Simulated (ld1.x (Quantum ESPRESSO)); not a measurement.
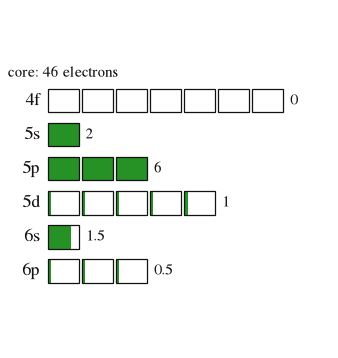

Fig. 1: The valence shells of the reference configuration: a box for each of the 2l + 1 orbitals, shaded by the share of the shell that is filled, with the electron count at the right.

**Pseudopotential generation for La (part 1 of 2)**

- system: lanthanum (La, Z = 57), core [Kr] 4d10, reference valence 4f0 5s2 5p6 5d1 6s1.5 6p0.5, valence charge 11.
- method: PAW potential, PBE, scalar-relativistic, made with ld1.x (Quantum ESPRESSO) 7.5

### The program's output
```
     Program LD1 v.7.5
     --------------------------- All-electron run ----------------------------

     La
     scalar relativistic calculation

     atomic number is 57.00
     dft =PBE   lsd =0 sic =0 latt =0  beta=0.20 tr2=1.0E-14
     Exchange-correlation= PBE
                           (   1   4   3   4   0   0   0)
     mesh =1253 r(mesh) = 100.17801 a.u. xmin = -7.00 dx = 0.01250
     1 Ry =  13.60569312 eV, c = 137.03599908

     n l     nl                  e(Ry)          e(Ha)          e(eV)
     1 0     1S 1( 2.00)     -2848.3046     -1424.1523    -38753.1579
     2 0     2S 1( 2.00)      -453.4556      -226.7278     -6169.5776
     2 1     2P 1( 6.00)      -406.4021      -203.2010     -5529.3817
     3 0     3S 1( 2.00)       -97.0221       -48.5111     -1320.0533
     3 1     3P 1( 6.00)       -81.9990       -40.9995     -1115.6528
     4 0     4S 1( 2.00)       -19.6264        -9.8132      -267.0301
     4 1     4P 1( 6.00)       -14.7416        -7.3708      -200.5692
     3 2     3D 1(10.00)       -60.4219       -30.2109      -822.0812
     5 0     5S 1( 2.00)        -2.9024        -1.4512       -39.4894
     5 1     5P 1( 6.00)        -1.6873        -0.8437       -22.9572
     4 2     4D 1(10.00)        -7.6746        -3.8373      -104.4187
     4 3     4F 1( 0.00)        -0.3607        -0.1803        -4.9070
     5 2     5D 1( 1.00)        -0.2600        -0.1300        -3.5375
     6 0     6S 1( 1.50)        -0.2935        -0.1468        -3.9936
     6 1     6P 1( 0.50)        -0.1187        -0.0594        -1.6154

     final scf error:  2.2E-15 reached in  24 iterations

     Etot =  -16986.491366 Ry,   -8493.245683 Ha, -231112.988767 eV

     Ekin =   17968.549790 Ry,    8984.274895 Ha,  244474.574312 eV
     Encl =  -41106.312186 Ry,  -20553.156093 Ha, -559279.869021 eV
     Eh   =    6557.415320 Ry,    3278.707660 Ha,   89218.180523 eV
     Exc  =    -406.144291 Ry,    -203.072145 Ha,   -5525.874580 eV

     normalization and overlap integrals

     s(1S/1S) =  1.000000  <r> =   0.0251  <r2> =    0.0009  r(max) =   0.0161
     s(2S/2S) =  1.000000  <r> =   0.1074  <r2> =    0.0136  r(max) =   0.0914
     s(2P/2P) =  1.000000  <r> =   0.0942  <r2> =    0.0108  r(max) =   0.0729
     s(3S/3S) =  1.000000  <r> =   0.2852  <r2> =    0.0929  r(max) =   0.2610
     s(3P/3P) =  1.000000  <r> =   0.2832  <r2> =    0.0930  r(max) =   0.2546
     s(4S/4S) =  1.000000  <r> =   0.6542  <r2> =    0.4826  r(max) =   0.6108
     s(4P/4P) =  1.000000  <r> =   0.6931  <r2> =    0.5459  r(max) =   0.6341
     s(3D/3D) =  1.000000  <r> =   0.2600  <r2> =    0.0797  r(max) =   0.2111
     s(5S/5S) =  1.000000  <r> =   1.5567  <r2> =    2.7206  r(max) =   1.4112
     s(5P/5P) =  1.000000  <r> =   1.8019  <r2> =    3.6770  r(max) =   1.5792
     s(4D/4D) =  1.000000  <r> =   0.7675  <r2> =    0.6831  r(max) =   0.6750
     s(4F/4F) =  1.000000  <r> =   1.1772  <r2> =    1.8582  r(max) =   0.7460
     s(5D/5D) =  1.000000  <r> =   2.9511  <r2> =   10.4696  r(max) =   2.2132
     s(6S/6S) =  1.000000  <r> =   4.3860  <r2> =   21.7484  r(max) =   3.7884
     s(6P/6P) =  1.000000  <r> =   5.8938  <r2> =   39.7127  r(max) =   4.9256

     ------------------------ End of All-electron run ------------------------

     --------------------- Generating PAW atomic setup --------------------

      Generating local potential from pseudized AE potential:
      Matching radius rcloc =   2.6500

      Local pseudo, rcloc= 2.670 Estimated cut-off energy=     3.51 Ry

      Computing core charge for nlcc:

       r > 1.14 : true rho core
      Core charge pseudized with two Bessel functions
      Integrated core pseudo-charge :  21.01
      Wfc-us  5S rcutus= 2.416  Estimated cut-off energy=     9.42 Ry
      Wfc-us  6S rcutus= 2.416  Estimated cut-off energy=    18.81 Ry
      Wfc-us  5P rcutus= 3.180  Estimated cut-off energy=     8.65 Ry
      Wfc-us  6P rcutus= 3.180  Estimated cut-off energy=    16.19 Ry
      Wfc-us  5D rcutus= 2.950  Estimated cut-off energy=    13.14 Ry
      Wfc-us  5D rcutus= 2.950  Estimated cut-off energy=    16.54 Ry
      Wfc-us  4F rcutus= 2.079  Estimated cut-off energy=    37.00 Ry
      Wfc-us  4F rcutus= 2.079  Estimated cut-off energy=    31.29 Ry

     Required augmentation: BESSEL   radius:    2.050000
     Suggested rho cutoff for augmentation:  36.67 Ry

     Estimated PAW energy = -457.788329 Ryd

     The PAW screened D coefficients
     4.00741     1.81855     0.00000     0.00000     0.00000     0.00000
     0.00000     0.00000
     1.81855     0.74356     0.00000     0.00000     0.00000     0.00000
     0.00000     0.00000
     0.00000     0.00000    -0.49089     0.60297     0.00000     0.00000
     0.00000     0.00000
     0.00000     0.00000     0.60297     0.35438     0.00000     0.00000
     0.00000     0.00000
     0.00000     0.00000     0.00000     0.00000     0.01342     0.02017
     0.00000     0.00000
     0.00000     0.00000     0.00000     0.00000     0.02017     0.02706
     0.00000     0.00000
     0.00000     0.00000     0.00000     0.00000     0.00000     0.00000
    -1.33692    -0.13796
     0.00000     0.00000     0.00000     0.00000     0.00000     0.00000
    -0.13796     0.21177

     The PAW descreened D coefficients (US)
     0.13568    -0.13020     0.00000     0.00000     0.00000     0.00000
     0.00000     0.00000
    -0.13020    -0.21896     0.00000     0.00000     0.00000     0.00000
     0.00000     0.00000
     0.00000     0.00000     1.73109    -0.69952     0.00000     0.00000
     0.00000     0.00000
     0.00000     0.00000    -0.69952    -1.30652     0.00000     0.00000
     0.00000     0.00000
     0.00000     0.00000     0.00000     0.00000     0.26780     0.25178
     0.00000     0.00000
     0.00000     0.00000     0.00000     0.00000     0.25178     0.23077
     0.00000     0.00000
     0.00000     0.00000     0.00000     0.00000     0.00000     0.00000
     3.21009     2.53878
     0.00000     0.00000     0.00000     0.00000     0.00000     0.00000
     2.53878     1.72166

     ------------------- End of pseudopotential generation -------------------

     --------------------------- All-electron run ----------------------------

     La
     scalar relativistic calculation

     atomic number is 57.00
     dft = SLA  PW   PBX  PBC   lsd =0 sic =0 latt =0  beta=0.20 tr2=1.0E-14
     Exchange-correlation=  SLA  PW   PBX  PBC
                           (   1   4   3   4   0   0   0)
     mesh =1253 r(mesh) = 100.17801 a.u. xmin = -7.00 dx = 0.01250
     1 Ry =  13.60569312 eV, c = 137.03599908

     n l     nl                  e(Ry)          e(Ha)          e(eV)
     1 0     1S 1( 2.00)     -2848.3046     -1424.1523    -38753.1579
     2 0     2S 1( 2.00)      -453.4556      -226.7278     -6169.5776
     2 1     2P 1( 6.00)      -406.4021      -203.2010     -5529.3817
     3 0     3S 1( 2.00)       -97.0221       -48.5111     -1320.0533
     3 1     3P 1( 6.00)       -81.9990       -40.9995     -1115.6528
     4 0     4S 1( 2.00)       -19.6264        -9.8132      -267.0301
     4 1     4P 1( 6.00)       -14.7416        -7.3708      -200.5692
     3 2     3D 1(10.00)       -60.4219       -30.2109      -822.0812
     5 0     5S 1( 2.00)        -2.9024        -1.4512       -39.4894
     5 1     5P 1( 6.00)        -1.6873        -0.8437       -22.9572
     4 2     4D 1(10.00)        -7.6746        -3.8373      -104.4187
     4 3     4F 1( 0.00)        -0.3607        -0.1803        -4.9070
     5 2     5D 1( 1.00)        -0.2600        -0.1300        -3.5375
     6 0     6S 1( 1.50)        -0.2935        -0.1468        -3.9936
     6 1     6P 1( 0.50)        -0.1187        -0.0594        -1.6154

     final scf error:  2.2E-15 reached in  24 iterations

     Etot =  -16986.491366 Ry,   -8493.245683 Ha, -231112.988767 eV

     Ekin =   17968.549790 Ry,    8984.274895 Ha,  244474.574312 eV
     Encl =  -41106.312186 Ry,  -20553.156093 Ha, -559279.869021 eV
     Eh   =    6557.415320 Ry,    3278.707660 Ha,   89218.180523 eV
     Exc  =    -406.144291 Ry,    -203.072145 Ha,   -5525.874580 eV

     normalization and overlap integrals

     s(1S/1S) =  1.000000  <r> =   0.0251  <r2> =    0.0009  r(max) =   0.0161
     s(2S/2S) =  1.000000  <r> =   0.1074  <r2> =    0.0136  r(max) =   0.0914
     s(2P/2P) =  1.000000  <r> =   0.0942  <r2> =    0.0108  r(max) =   0.0729
     s(3S/3S) =  1.000000  <r> =   0.2852  <r2> =    0.0929  r(max) =   0.2610
     s(3P/3P) =  1.000000  <r> =   0.2832  <r2> =    0.0930  r(max) =   0.2546
     s(4S/4S) =  1.000000  <r> =   0.6542  <r2> =    0.4826  r(max) =   0.6108
     s(4P/4P) =  1.000000  <r> =   0.6931  <r2> =    0.5459  r(max) =   0.6341
     s(3D/3D) =  1.000000  <r> =   0.2600  <r2> =    0.0797  r(max) =   0.2111
     s(5S/5S) =  1.000000  <r> =   1.5567  <r2> =    2.7206  r(max) =   1.4112
     s(5P/5P) =  1.000000  <r> =   1.8019  <r2> =    3.6770  r(max) =   1.5792
     s(4D/4D) =  1.000000  <r> =   0.7675  <r2> =    0.6831  r(max) =   0.6750
     s(4F/4F) =  1.000000  <r> =   1.1772  <r2> =    1.8582  r(max) =   0.7460
     s(5D/5D) =  1.000000  <r> =   2.9511  <r2> =   10.4696  r(max) =   2.2132
     s(6S/6S) =  1.000000  <r> =   4.3860  <r2> =   21.7484  r(max) =   3.7884
     s(6P/6P) =  1.000000  <r> =   5.8938  <r2> =   39.7127  r(max) =   4.9256

     ------------------------ End of All-electron run ------------------------

     Computing logarithmic derivative in   3.40661
     Computing logarithmic derivative in   3.40661
     Computing the partial wave expansion
     R is outside the sphere for l=    0 j= 0.00
     R is outside the sphere for l=    0 j= 0.00
     R is outside the sphere for l=    1 j= 0.00
     R is outside the sphere for l=    1 j= 0.00
     R is outside the sphere for l=    2 j= 0.00
     R is outside the sphere for l=    2 j= 0.00
     R is outside the sphere for l=    3 j= 0.00
     R is outside the sphere for l=    3 j= 0.00

     ---------------------- Testing the pseudopotential ----------------------

     La
     scalar relativistic calculation

     atomic number is 57.00   valence charge is 11.00
     dft = SLA  PW   PBX  PBC   lsd =0 sic =0 latt =0  beta=0.20 tr2=1.0E-14
     mesh =1253 r(mesh) = 100.17801 xmin = -7.00 dx = 0.01250

     n l     nl             e AE (Ry)        e PS (Ry)    De AE-PS (Ry)
     4 3     4F   1( 0.00)       -0.36066       -0.36087        0.00021
     1 0     5S   1( 2.00)       -2.90242       -2.90259        0.00017
     2 1     5P   1( 6.00)       -1.68732       -1.68747        0.00014
     3 2     5D   1( 1.00)       -0.26000       -0.26002        0.00002
     2 0     6S   1( 1.50)       -0.29353       -0.29353        0.00000
     3 1     6P   1( 0.50)       -0.11873       -0.11872       -0.00001

     eps = 6.5E-15  iter = 14

     Etot =  -16986.491366 Ry,   -8493.245683 Ha, -231112.988767 eV
     Etotps =  -457.788333 Ry,    -228.894167 Ha,   -6228.527576 eV

     Ekin =     107.287841 Ry,      53.643921 Ha,    1459.725445 eV
     Encl =    -207.759809 Ry,    -103.879905 Ha,   -2826.716207 eV
     Ehrt =      48.827415 Ry,      24.413708 Ha,     664.330828 eV
     Ecxc =    -406.143781 Ry,    -203.071890 Ha,   -5525.867642 eV
     (Ecc =     -57.166455 Ry,     -28.583227 Ha,    -777.789241 eV)

     ---------------------- End of pseudopotential test ----------------------
```

### Output of the test run (extracts)
```
     ---------------------- Testing the pseudopotential ----------------------

     La
     scalar relativistic calculation

     atomic number is 57.00   valence charge is 11.00
     dft =SLA  PW   PBX  PBC   lsd =0 sic =0 latt =0  beta=0.20 tr2=1.0E-14
     mesh =1253 r(mesh) = 100.17801 xmin = -7.00 dx = 0.01250

     n l     nl             e AE (Ry)        e PS (Ry)    De AE-PS (Ry)
     4 3     4F   1( 0.00)       -0.36066       -0.36087        0.00021
     1 0     5S   1( 2.00)       -2.90242       -2.90258        0.00017
     2 1     5P   1( 6.00)       -1.68732       -1.68747        0.00014
     3 2     5D   1( 1.00)       -0.26000       -0.26002        0.00002
     2 0     6S   1( 1.50)       -0.29353       -0.29353        0.00000
     3 1     6P   1( 0.50)       -0.11873       -0.11872       -0.00001

     eps = 8.8E-15  iter = 15

     Etot =  -16986.491366 Ry,   -8493.245683 Ha, -231112.988767 eV
     Etotps =  -457.788330 Ry,    -228.894165 Ha,   -6228.527528 eV

     Ekin =     107.287843 Ry,      53.643922 Ha,    1459.725472 eV
     Encl =    -207.759807 Ry,    -103.879903 Ha,   -2826.716177 eV
     Ehrt =      48.827414 Ry,      24.413707 Ha,     664.330817 eV
     Ecxc =    -406.143780 Ry,    -203.071890 Ha,   -5525.867640 eV
     (Ecc =     -57.166455 Ry,     -28.583227 Ha,    -777.789241 eV)

     ---------------------- End of pseudopotential test ----------------------

     ---------------------- Testing the pseudopotential ----------------------

     La
     scalar relativistic calculation

     atomic number is 57.00   valence charge is 11.00
     dft =SLA  PW   PBX  PBC   lsd =0 sic =0 latt =0  beta=0.20 tr2=1.0E-14
     mesh =1253 r(mesh) = 100.17801 xmin = -7.00 dx = 0.01250

     n l     nl             e AE (Ry)        e PS (Ry)    De AE-PS (Ry)
     4 3     4F   1( 0.00)       -0.31936       -0.32070        0.00133
     1 0     5S   1( 2.00)       -2.86085       -2.86164        0.00079
     2 1     5P   1( 6.00)       -1.64638       -1.64732        0.00094
     3 2     5D   1( 1.00)       -0.22713       -0.22727        0.00015
     2 0     6S   1( 2.00)       -0.27043       -0.27046        0.00004
     3 1     6P   1( 0.00)       -0.09935       -0.09923       -0.00012

     eps = 8.2E-15  iter = 17

     Etot =  -16986.577802 Ry,   -8493.288901 Ha, -231114.164785 eV
     Etotps =  -457.874812 Ry,    -228.937406 Ha,   -6229.704180 eV
     dEtot_ae =      -0.086436 Ry
     dEtot_ps =      -0.086482 Ry,   Delta E=       0.000047 Ry

     Ekin =     107.308094 Ry,      53.654047 Ha,    1460.000997 eV
     Encl =    -208.242153 Ry,    -104.121076 Ha,   -2833.278823 eV
     Ehrt =      49.240131 Ry,      24.620065 Ha,     669.946109 eV
     Ecxc =    -406.180884 Ry,    -203.090442 Ha,   -5526.372464 eV
     (Ecc =     -57.166455 Ry,     -28.583227 Ha,    -777.789241 eV)

     ---------------------- End of pseudopotential test ----------------------
```

(Continued in part 2.) Outcome of the run: generated, but the overlap operator is not positive, so unusable.

Timing: the calculation behind this took 7.1 s of wall time on one thread (processor not recorded).
